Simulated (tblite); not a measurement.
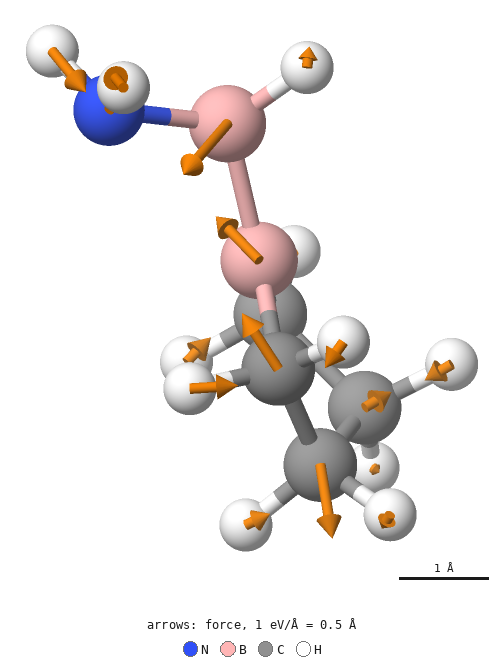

Starting geometry of C$_{4}$H$_{11}$B$_{2}$N with the computed forces as orange arrows. A ball-and-stick model, seen from a free direction.

Computed with tblite, GFN2-xTB geometry optimisation, gas phase. 

Is this structure relaxed? If not, where do the atoms go?

Answer. It isn't relaxed: the largest force vector, on a B atom, is 2.51 eV/Å. The final displacements follow the starting forces only in part (cosine between the two patterns 0.34). The atom that moves furthest after the best rigid fit is an H atom (1.28 Å). Largest moves by element: H 1.28 Å, B 0.34 Å, C 0.30 Å, N 0.28 Å. Near-neighbour distances that change, for instance: B–N 1.548 → 1.388 Å, H–N 1.048 → 1.007 Å, C–H 1.122 → 1.091 Å, C–C 1.509 → 1.536 Å. Bond angles that change, for instance: B–N–H 110.8° → 124.2°, B–N–H 111.6° → 123.8°, B–C–H 106.3° → 116.8°. Among other motions, torsion angles change about B–C by about 25°, B–C by about 20°. Over 96 geometry steps the energy falls by 161.4 kJ/mol. Cost: 0.94 s on 1 thread of Arm Neoverse N1 (shared host).
